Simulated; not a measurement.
# C2H4ClNO2: what the fields show

Input

```
crystal:
  periodic: [false, false, false]
  atoms:
    - { symbol: "N", position_ang: [-0.0064, -1.8698, -0.84] }
    - { symbol: C, position_ang: [0.6457, -1.3196, 0.0958] }
    - { symbol: Cl, position_ang: [1.8355, -2.3008, 0.7729] }
    - { symbol: O, position_ang: [0.596, -0.0551, 0.5907] }
    - { symbol: C, position_ang: [-0.4673, 0.7899, 0.0391] }
    - { symbol: O, position_ang: [-0.4672, 2.0315, 0.7758] }
    - { symbol: H, position_ang: [-0.7323, -1.1857, -1.2066] }
    - { symbol: H, position_ang: [-0.229, 1.0275, -1.0048] }
    - { symbol: H, position_ang: [-1.4575, 0.3663, 0.2117] }
    - { symbol: H, position_ang: [0.3656, 2.4646, 0.5683] }
basis:
  gaussian: { orbitals: def2-SVP }
hamiltonian:
  xc: pbe0
relax:
  f_tol: 0.02
  max_steps: 50
output:
  orbitals: {}
```

Command:

```sh
dft run input.yaml --threads 2 --pin off --max-ram 3072MiB --backend cpu --events-out ev --progress --plain --runs-dir out
```

The fields are those of the relaxed geometry.

Theory: RKS PBE0/def2-SVP.

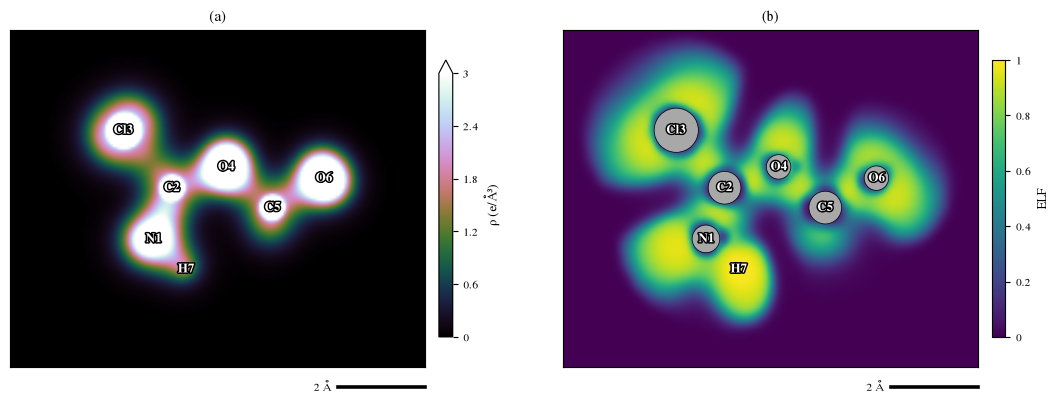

Figure 1. (a) electron density; (b) electron localisation function on the plane of atoms C2, O4 and C5. Grey discs cover the atomic cores in the ELF map.

Interpret the plot.

Answer. Atoms in the plane: N, C, Cl, O and H. C–N (1.26 Å): the density is about 2.9 e/Å³ at the midpoint; the ELF peaks at about 0.90 between the atoms: a short, multiple covalent bond. C–O (1.33 Å): the density is about 2.5 e/Å³ at the midpoint; the ELF peaks at about 0.90 between the atoms (a shared but strongly polarised pair). C–Cl (1.73 Å): ρ at the midpoint is about 1.5 e/Å³; the ELF peaks at about 0.90 between the atoms: a covalent bond. C–O (1.43 Å): the density is about 2 e/Å³ at the midpoint, with its minimum of 1.7 e/Å³ about 0.5 Å from C; the ELF peaks at about 0.90 between the atoms: a polar covalent bond. N–H (1.02 Å): ρ at the midpoint is about 2.7 e/Å³; the ELF climbs to about 1 towards the hydrogen, as it does in any bond to H (a covalent bond by its length). The ELF also peaks beside N1, O6, Cl3 and O4, away from the bonds: lone-pair regions.

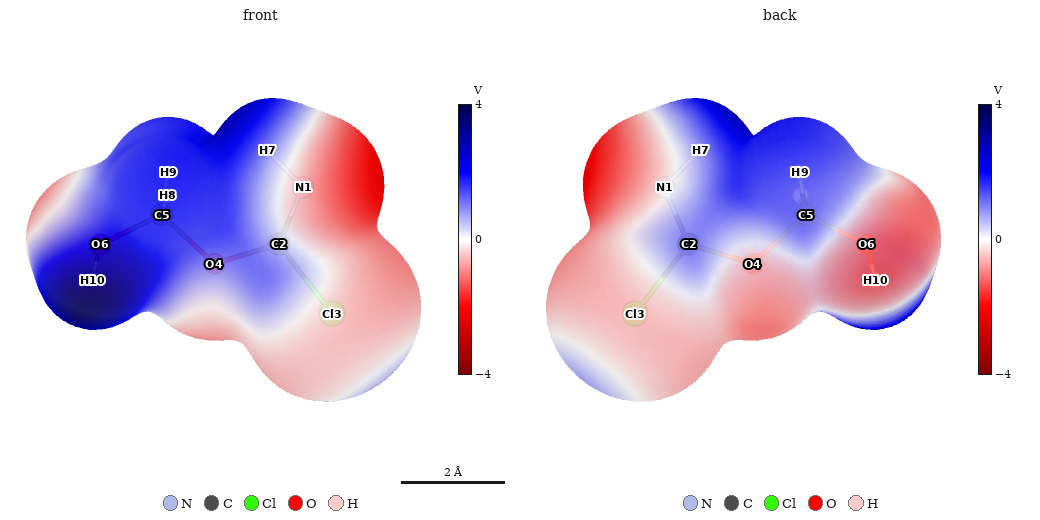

Figure 2. The molecular electrostatic potential painted on the density surface at 0.004 e/bohr³, seen from the front and from behind; red is negative and blue positive.

Which sites attract a positive test charge, and which a negative one?

Answer. A positive charge is drawn to the negative regions and a negative charge to the positive ones. The most negative region (about −2.1 V, or −48 kcal/mol for a unit charge) lies over N1, the most positive (about +3.7 V, or +85 kcal/mol for a unit charge) over H10. Cl3 shows a σ-hole: about +0.6 V, or +14 kcal/mol for a unit charge at the tip opposite its bond, against about −0.6 V, or −14 kcal/mol for a unit charge on its flanks. N1 is a likely acceptor of a hydrogen bond.

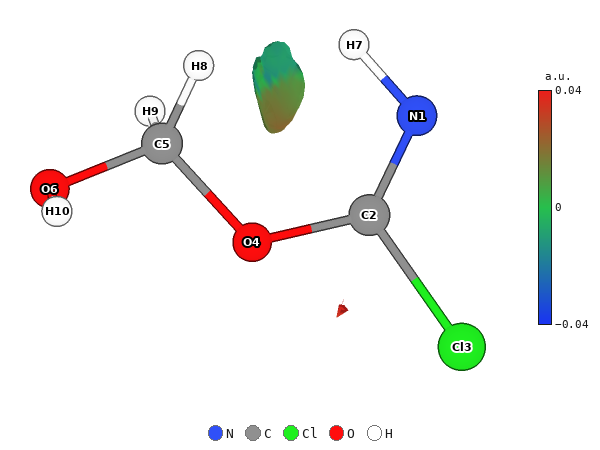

Figure 3. Non-covalent interaction (NCI) plot: the surface where the reduced density gradient is 0.6, for densities under 0.05 a.u., coloured by sign(λ₂)ρ; seen at a tilt.

What holds or crowds the atoms apart from the covalent bonds?

Answer. Between H7 and N1 on one side and C5 and H8 on the other: a weak contact, attractive (blue-green) on one side and crowded (olive to red) on the other.

The PBE0/def2-SVP relaxation behind this (10 atoms in its input) took 25 s on 2 threads of Arm Neoverse V2, with a peak memory of 0.24 GiB. The host was shared with other jobs. The program was a development build.
